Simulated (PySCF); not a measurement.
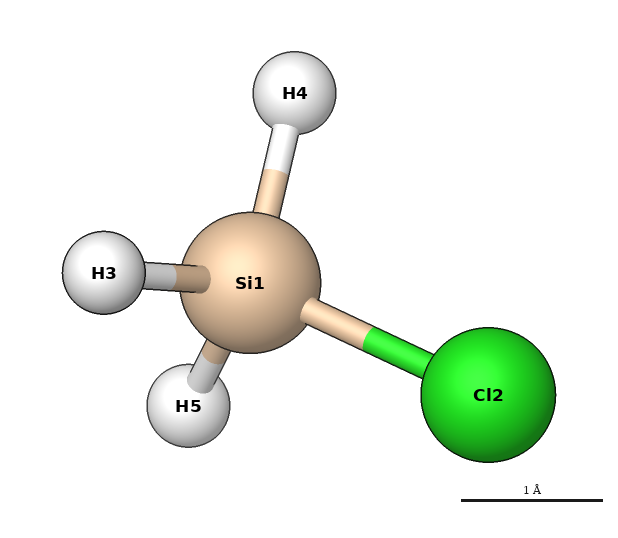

The atoms are numbered. The computed structure is the end point of a PBE0-D4/def2-TZVP optimisation. No frequency run is at hand to confirm it as a minimum.

Give the bond lengths.

| bond | length (Å) |
| --- | --- |
| Si1–Cl2 | 2.053 |
| Si1–H3 | 1.481 |
| Si1–H4 | 1.481 |
| Si1–H5 | 1.481 |

Cost: the PBE0-D4/def2-TZVP relaxation behind this (5 atoms in its input) took 21 s on 4 threads of Intel Xeon at 2.5 GHz. The host was shared, so the time is rough.
